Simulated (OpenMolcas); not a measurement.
**Run report: Mo⁴⁺ complex, multiconfigurational calculation**

Mo⁴⁺ with 6 ligands (NH3; octahedron, 2.17 Å), with no charges around it. Computed at this level: state-averaged CASSCF, active space 2 electrons in the shell 4d, basis ANO-RCC-VDZP on the metal and ANO-RCC-VDZP on the ligands, DKH2 scalar Hamiltonian, spin-orbit coupling by RASSI with atomic mean-field integrals (OpenMolcas).

**The input**
```
&GATEWAY
Coord
25

Mo 0.0 0.0 0.0
N 2.170000 0.000000 0.000000
H 2.552099 0.945728 0.000000
H 2.552099 -0.472864 0.819024
H 2.552099 -0.472864 -0.819024
N 0.000000 2.170000 0.000000
H 0.000000 2.552099 0.945728
H 0.819024 2.552099 -0.472864
H -0.819024 2.552099 -0.472864
N -2.170000 0.000000 0.000000
H -2.552099 -0.945728 0.000000
H -2.552099 0.472864 -0.819024
H -2.552099 0.472864 0.819024
N 0.000000 -2.170000 0.000000
H 0.000000 -2.552099 -0.945728
H -0.819024 -2.552099 0.472864
H 0.819024 -2.552099 0.472864
N 0.000000 0.000000 2.170000
H 0.945728 0.000000 2.552099
H -0.472864 0.819024 2.552099
H -0.472864 -0.819024 2.552099
N 0.000000 0.000000 -2.170000
H -0.945728 0.000000 -2.552099
H 0.472864 -0.819024 -2.552099
H 0.472864 0.819024 -2.552099
Basis=Mo.ANO-RCC-VDZP,H.ANO-RCC-VDZP,N.ANO-RCC-VDZP
Group=XYZ
NoMove
AngMom=0.0 0.0 0.0
AMFI
RICD
&SEWARD
&RASSCF
FileOrb=start.orb
Symmetry=1
Spin=3
nActEl=2 0 0
Inactive=24 24
Ras2=5 0
CIRoot=10 10 1
SDav=10
CIMx=300
Iter=150 100
PrWF=0.3
OrbListing=Nothing
MaxOrb=0
LevShft=1.0
>>> COPY $Project.JobIph JOB001
&RASSCF
FileOrb=start.orb
Symmetry=1
Spin=1
nActEl=2 0 0
Inactive=24 24
Ras2=5 0
CIRoot=15 15 1
SDav=15
CIMx=300
Iter=150 100
PrWF=0.3
OrbListing=Nothing
MaxOrb=0
LevShft=1.0
>>> COPY $Project.JobIph JOB002
&RASSI
NrOfJobIphs=2 10 15
1 2 3 4 5 6 7 8 9 10
1 2 3 4 5 6 7 8 9 10 11 12 13 14 15
IphNames
JOB001
JOB002
EJob
SpinOrbit
DIPRint=1.0
SOCoupling=1000.0
Subsets=2
Property=9
'ANGMOM' 1 'ANGMOM' 2 'ANGMOM' 3 'MLTPL  1' 1 'MLTPL  1' 2 'MLTPL  1' 3
'AMFI' 1 'AMFI' 2 'AMFI' 3
SOProperty=3
'ANGMOM' 1 'ANGMOM' 2 'ANGMOM' 3
```

The file start.orb holds starting orbitals from an earlier step. A driver script formed the levels outside the program, from RASSI's spin-orbit matrix and the active-space energies, averaged over the components of each term or state.

Command:
```bash
OMP_NUM_THREADS=1 MOLCAS_MEM=2457 MOLCAS_PROJECT=a pymolcas a.inp > a.log  # once for each step of the input, in one work folder
```

**The program's output (extracts)**
```
--- SEWARD ---
Basis set label: MO.ANO-RCC...6S5P3D1F.

      Electronic valence basis set:
      ------------------
      Associated Effective Charge  42.000000 au
      Associated Actual Charge     42.000000 au
      Nuclear Model: Point charge

      Shell  nPrim  nBasis  Cartesian Spherical Contaminant
         s      21       6        X
         p      18       5        X
         d      13       3                 X
         f       6       1                 X
                  Relativistic Douglas-Kroll-Hess integrals:
                    - DKH order of Hamiltonian: 2
                    - DKH order of Properties : 0
                  Atomic mean-field integrals
--- RASSCF ---
Wave function specifications:
      -----------------------------

      Number of closed shell electrons          96
      Number of electrons in active shells       2
      Max number of holes in RAS1 space          0
      Max nr of electrons in RAS3 space          0
      Number of inactive orbitals               48
      Number of active orbitals                  5
      Number of secondary orbitals             164
      Spin quantum number                      1.0
      State symmetry                             1
Orbital specifications:
      -----------------------

      Symmetry species                           1   2
                                                ag  au
      Frozen orbitals                            0   0
      Inactive orbitals                         24  24
      Active orbitals                            5   0
      RAS1 orbitals                              0   0
      RAS2 orbitals                              5   0
      RAS3 orbitals                              0   0
      Secondary orbitals                        79  85
      Deleted orbitals                           0   0
      Number of basis functions                108 109
      Number of CSFs                            10
      Number of root(s) required                10
      Iter CI   SX   CI       RASSCF       Energy    max ROT     max BLB   max BLB  Level Ln srch  Step   QN
          iter iter root      energy       change     param      element    value   shift minimum  type update
 Nr of preliminary CI iterations:   1
      Total energies have been shifted. Add                -4000.00 au
        1   1   10    0  -380.79094638    0.00E+00  -1.38E-01*  24  27 1 -3.15E-01*  0.87   0.00    SX    NO
        2   1   10    0  -381.26717758   -4.76E-01*  1.18E-01*  24  27 1 -2.28E-01*  0.65   0.00    SX    NO
        3   1   10    0  -381.39203317   -1.25E-01* -5.56E-02   24  27 1 -1.16E-01*  0.69   0.00    SX    NO
        4   1   10    0  -381.42092745   -2.89E-02* -3.04E-02   24  27 1 -6.57E-02*  0.71   0.00    SX    NO
        5   1    9    0  -381.43011556   -9.19E-03* -3.73E-02   24  27 1 -3.89E-02*  0.72   2.41    LS   YES
        6   1    9    0  -381.43485994   -4.74E-03* -6.77E-03   22  36 1  7.06E-03*  0.73   1.15    QN   YES
        7   1    8    0  -381.43524328   -3.83E-04* -2.75E-03    8  36 2 -2.41E-03*  0.72   1.41    LS   YES
        8   1    8    0  -381.43527879   -3.55E-05*  1.10E-03    8  36 2 -2.87E-03*  0.72   1.01    QN   YES
        9   1    7    0  -381.43531709   -3.83E-05*  5.39E-04   16  25 1 -1.11E-03*  0.72   1.49    LS   YES
       10   1    7    0  -381.43532175   -4.66E-06*  4.33E-04    9  37 2  1.14E-03*  0.72   1.00    QN   YES
       11   1    7    0  -381.43532599   -4.23E-06*  3.10E-04   16  25 1 -3.62E-04*  0.72   1.72    LS   YES
       12   1    7    0  -381.43532688   -8.96E-07*  2.51E-04    7  34 1 -4.71E-04*  0.72   1.00    QN   YES
       13   1    6    0  -381.43532754   -6.56E-07*  7.36E-05   22  36 1 -1.12E-04*  0.72   1.30    QN   YES
       14   1    6    0  -381.43532764   -1.02E-07* -2.08E-05   22  36 1 -3.89E-05   0.72   1.23    QN   YES
       15   1    5    0  -381.43532765   -1.05E-08* -7.90E-06   22  36 1 -1.19E-05   0.72   1.23    QN   YES
       16   1    5    0  -381.43532765   -1.25E-09   4.88E-06   22  59 1 -4.09E-06   0.72   1.25    QN   YES
      Convergence after 16 iterations
       17   1    5    0  -381.43532765   -2.28E-10   4.88E-06    7  34 1 -1.54E-06   0.72   1.25    QN   YES
      Natural orbitals and occupation numbers for root  1
      sym 1:   0.998035  -0.000000   0.001965   0.998035   0.001965
      Natural orbitals and occupation numbers for root  2
      sym 1:   0.998035   0.998035  -0.000000   0.001965   0.001965
      Natural orbitals and occupation numbers for root  3
      sym 1:   0.000016   0.999984  -0.000000   0.999984   0.000016
::    RASSCF root number  1 Total energy:  -4381.58160314
::    RASSCF root number  2 Total energy:  -4381.58160314
::    RASSCF root number  3 Total energy:  -4381.58042545
::    RASSCF root number  4 Total energy:  -4381.41418860
::    RASSCF root number  5 Total energy:  -4381.41418860
::    RASSCF root number  6 Total energy:  -4381.41353938
::    RASSCF root number  7 Total energy:  -4381.37680156
::    RASSCF root number  8 Total energy:  -4381.37680156
::    RASSCF root number  9 Total energy:  -4381.37613995
::    RASSCF root number 10 Total energy:  -4381.23798514
--- RASSCF ---
Wave function specifications:
      -----------------------------

      Number of closed shell electrons          96
      Number of electrons in active shells       2
      Max number of holes in RAS1 space          0
      Max nr of electrons in RAS3 space          0
      Number of inactive orbitals               48
      Number of active orbitals                  5
      Number of secondary orbitals             164
      Spin quantum number                      0.0
      State symmetry                             1
Orbital specifications:
      -----------------------

      Symmetry species                           1   2
                                                ag  au
      Frozen orbitals                            0   0
      Inactive orbitals                         24  24
      Active orbitals                            5   0
      RAS1 orbitals                              0   0
      RAS2 orbitals                              5   0
      RAS3 orbitals                              0   0
      Secondary orbitals                        79  85
      Deleted orbitals                           0   0
      Number of basis functions                108 109
      Number of CSFs                            15
      Number of root(s) required                15
      Iter CI   SX   CI       RASSCF       Energy    max ROT     max BLB   max BLB  Level Ln srch  Step   QN
          iter iter root      energy       change     param      element    value   shift minimum  type update
 Nr of preliminary CI iterations:   1
      Total energies have been shifted. Add                -4000.00 au
        1   1   10    0  -381.38842488    0.00E+00  -9.53E-03   26  32 1 -5.84E-03*  0.71   0.00    SX    NO
        2   1    9    0  -381.38883405   -4.09E-04*  3.88E-03   22  29 1 -3.64E-03*  0.71   0.00    SX    NO
        3   1    9    0  -381.38893820   -1.04E-04*  2.00E-03   22  29 1 -2.16E-03*  0.71   0.00    SX    NO
        4   1    8    0  -381.38896925   -3.10E-05*  1.00E-03   22  29 1 -1.39E-03*  0.71   0.00    SX    NO
        5   1    8    0  -381.38897927   -1.00E-05*  1.36E-03   22  29 1 -8.56E-04*  0.71   2.37    LS   YES
        6   1    7    0  -381.38898429   -5.02E-06* -8.22E-05   22  29 1 -1.35E-04*  0.71   1.01    QN   YES
        7   1    6    0  -381.38898448   -1.92E-07* -7.92E-05   22  29 1 -7.64E-05   0.71   1.96    LS   YES
        8   1    6    0  -381.38898455   -6.21E-08* -1.93E-05   12  37 2 -4.51E-05   0.71   1.02    QN   YES
        9   1    5    0  -381.38898455   -9.12E-09  -1.47E-05   18  25 1  1.79E-05   0.71   1.29    QN   YES
      Convergence after  9 iterations
       10   1    5    0  -381.38898456   -2.89E-09  -1.47E-05   18  25 1  7.41E-06   0.71   1.29    QN   YES
      Natural orbitals and occupation numbers for root  1
      sym 1:   1.366794   0.316601   0.316601   0.000002   0.000002
      Natural orbitals and occupation numbers for root  2
      sym 1:   1.026481   0.000166   0.970971   0.001692   0.000689
      Natural orbitals and occupation numbers for root  3
      sym 1:   0.979015   1.018813   0.001608   0.000011   0.000554
::    RASSCF root number  1 Total energy:  -4381.53384215
::    RASSCF root number  2 Total energy:  -4381.53336501
::    RASSCF root number  3 Total energy:  -4381.53336501
::    RASSCF root number  4 Total energy:  -4381.53202692
::    RASSCF root number  5 Total energy:  -4381.53202692
::    RASSCF root number  6 Total energy:  -4381.46805488
::    RASSCF root number  7 Total energy:  -4381.36972279
::    RASSCF root number  8 Total energy:  -4381.36972279
::    RASSCF root number  9 Total energy:  -4381.36898891
::    RASSCF root number 10 Total energy:  -4381.35736503
::    RASSCF root number 11 Total energy:  -4381.35736503
::    RASSCF root number 12 Total energy:  -4381.35675291
::    RASSCF root number 13 Total energy:  -4381.19114537
::    RASSCF root number 14 Total energy:  -4381.19114537
::    RASSCF root number 15 Total energy:  -4381.13987928
--- RASSI ---
SPIN-FREE ENERGIES:
  (Shifted by EMIN (a.u.) =      -4381.5816031402)

 SF State       Relative EMIN(au)   Rel lowest level(eV)    D:o, cm**(-1)

     1             0.0000000000        0.0000000000              0.0000
     2             0.0000000000        0.0000000000              0.0000
     3             0.0011776871        0.0320464987            258.4724
    11             0.0477609922        1.2996428055          10482.3262
    12             0.0482381331        1.3126264714          10587.0465
    13             0.0482381331        1.3126264714          10587.0465
    14             0.0495762227        1.3490377446          10880.7232
    15             0.0495762227        1.3490377446          10880.7232
    16             0.1135482570        3.0898054778          24920.9618
     4             0.1674145392        4.5555816888          36743.2443
     5             0.1674145392        4.5555816888          36743.2443
     6             0.1680637589        4.5732478575          36885.7315
     7             0.2048015837        5.5729349979          44948.7521
     8             0.2048015837        5.5729349979          44948.7521
     9             0.2054631944        5.5909383414          45093.9588
    17             0.2118803502        5.7655580468          46502.3617
    18             0.2118803502        5.7655580468          46502.3617
    19             0.2126142289        5.7855279035          46663.4295
    20             0.2242381112        6.1018298549          49214.5768
    21             0.2242381112        6.1018298549          49214.5768
    22             0.2248502315        6.1184864956          49348.9217
    10             0.3436180012        9.3503221513          75415.4341
    23             0.3904577675       10.6248971253          85695.5746
    24             0.3904577675       10.6248971253          85695.5746
    25             0.4417238592       12.0199185455          96947.1812
     Dipole printing threshold changed to   1.00000000E+00
Eigenvalues of complex Hamiltonian:
   -----------------------------------
  (Shifted by EMIN (a.u.) =      -4381.5816031402)

 SO State       Relative EMIN(au)   Rel lowest level(eV)    D:o, cm**(-1)

     1            -0.0022426984        0.0000000000              0.0000
     2            -0.0022426985        0.0000000000              0.0000
     3            -0.0017662884        0.0129637768            104.5599
     4            -0.0017662884        0.0129637768            104.5599
     5            -0.0014951697        0.0203412938            164.0636
     6             0.0018686828        0.1118763835            902.3439
     7             0.0025436733        0.1302438110           1050.4872
     8             0.0025436733        0.1302438110           1050.4872
     9             0.0041670730        0.1744187664           1406.7822
    10             0.0476902587        1.3587449837          10959.0174
    11             0.0482249452        1.3732945436          11076.3675
    12             0.0482249452        1.3732945438          11076.3675
    13             0.0495329495        1.4088871535          11363.4412
    14             0.0495329495        1.4088871533          11363.4412
    15             0.1135093317        3.1497732015          25404.6341
    16             0.1659177162        4.5758779947          36906.9450
    17             0.1666086195        4.5946784311          37058.5808
    18             0.1668367070        4.6008850081          37108.6402
    19             0.1668367070        4.6008850081          37108.6402
    20             0.1681834833        4.6375326578          37404.2234
    21             0.1681834833        4.6375326578          37404.2234
    22             0.1686185231        4.6493706937          37499.7036
    23             0.1686185231        4.6493706937          37499.7036
    24             0.1686860098        4.6512071013          37514.5152
    25             0.2028164890        5.5799447542          45005.2896
    26             0.2036575171        5.6028302922          45189.8739
    27             0.2039676453        5.6112693109          45257.9392
    28             0.2039676453        5.6112693109          45257.9392
    29             0.2053441932        5.6487270892          45560.0565
    30             0.2053441932        5.6487270887          45560.0565
    31             0.2057324700        5.6592926380          45645.2734
    32             0.2063748512        5.6767727226          45786.2598
    33             0.2063748512        5.6767727221          45786.2598
    34             0.2126776870        5.8482816198          47169.5724
    35             0.2126776870        5.8482816197          47169.5724
    36             0.2133602907        5.8668562137          47319.3866
    37             0.2243927907        6.1670658332          49740.7404
    38             0.2243927907        6.1670658332          49740.7404
    39             0.2250001881        6.1835939568          49874.0487
    40             0.3438345356        9.4172412878          75955.1734
    41             0.3438345356        9.4172412878          75955.1734
Weights of the five most important spin-orbit-free states for each spin-orbit state.

 SO State  Total energy (au)           Spin-free states, spin, and weights
 -------------------------------------------------------------------------------------------------------
    1        -0.002243       2 1.0  0.4988    1 1.0  0.4955    3 1.0  0.0024   15 0.0  0.0019   14 0.0  0.0005
    2        -0.002243       1 1.0  0.4988    2 1.0  0.4955    3 1.0  0.0024   14 0.0  0.0019   15 0.0  0.0005
    3        -0.001766       2 1.0  0.6130    3 1.0  0.3598    1 1.0  0.0236   12 0.0  0.0015   13 0.0  0.0012
    4        -0.001766       1 1.0  0.6130    3 1.0  0.3598    2 1.0  0.0236   13 0.0  0.0015   12 0.0  0.0012
    5        -0.001495       3 1.0  0.5684    2 1.0  0.2142    1 1.0  0.2142   11 0.0  0.0024   19 0.0  0.0003
    6         0.001869       2 1.0  0.4997    1 1.0  0.4997    6 1.0  0.0002   22 0.0  0.0001    4 1.0  0.0001
    7         0.002544       3 1.0  0.6356    1 1.0  0.3429    2 1.0  0.0210    5 1.0  0.0001    6 1.0  0.0001
    8         0.002544       3 1.0  0.6356    2 1.0  0.3429    1 1.0  0.0210    4 1.0  0.0001    6 1.0  0.0001
    9         0.004167       3 1.0  0.4289    1 1.0  0.2846    2 1.0  0.2846   16 0.0  0.0016    8 1.0  0.0001
   10         0.047690      11 0.0  0.9961    3 1.0  0.0016    4 1.0  0.0006    5 1.0  0.0006    1 1.0  0.0004
   11         0.048225      13 0.0  0.7675   12 0.0  0.2274    3 1.0  0.0015    2 1.0  0.0012   15 0.0  0.0011
   12         0.048225      12 0.0  0.7675   13 0.0  0.2274    3 1.0  0.0015    1 1.0  0.0012   14 0.0  0.0011
```

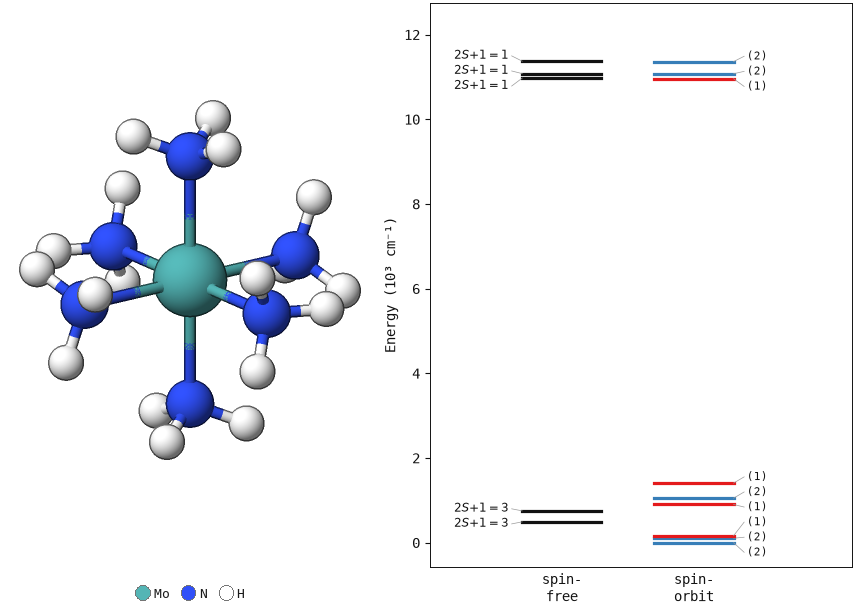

**Figure 1.** Mo⁴⁺ (4d²) with 6 ligands, NH₃, at 2.17 Å (arrangement: octahedron, Ci), and its levels. Labels give the representation in O, Td, D4 or D3 as the site allows (double group for half-integer spin) where it could be assigned and, in brackets, the degeneracy; spin-free states, where drawn, share the zero of the spin-orbit levels. The ground level is doubly degenerate, 100 % from states of spin multiplicity 3. Its principal g values are 0.00, 0.00 and 1.82, easy-axis. The next level lies at 105 cm⁻¹. The active orbitals hold 71 to 92 % metal character (Löwdin), and the Mulliken charge of the metal is +2.12.

**Key numbers**

- outcome: converged
- energy of the lowest spin-free term: −4381.58160 hartree
- energy of the lowest spin-orbit level: −4381.58385 hartree
- largest spread among components of a term: 0.0 cm⁻¹
- hardware: 1 thread of Arm Neoverse V1, 24 GiB of memory available, shared host
- wall time: 55 s
- peak memory: 0.38 GiB

**Remarks**

Without dynamic correlation the splittings between terms come out too large, often by 20 to 50 %. Caveats: orbital doublet at a regular site, Jahn-Teller distortion not allowed for; covalent bonds, ligand orbitals missing from the active space; distances are set from ionic radii, not optimised.
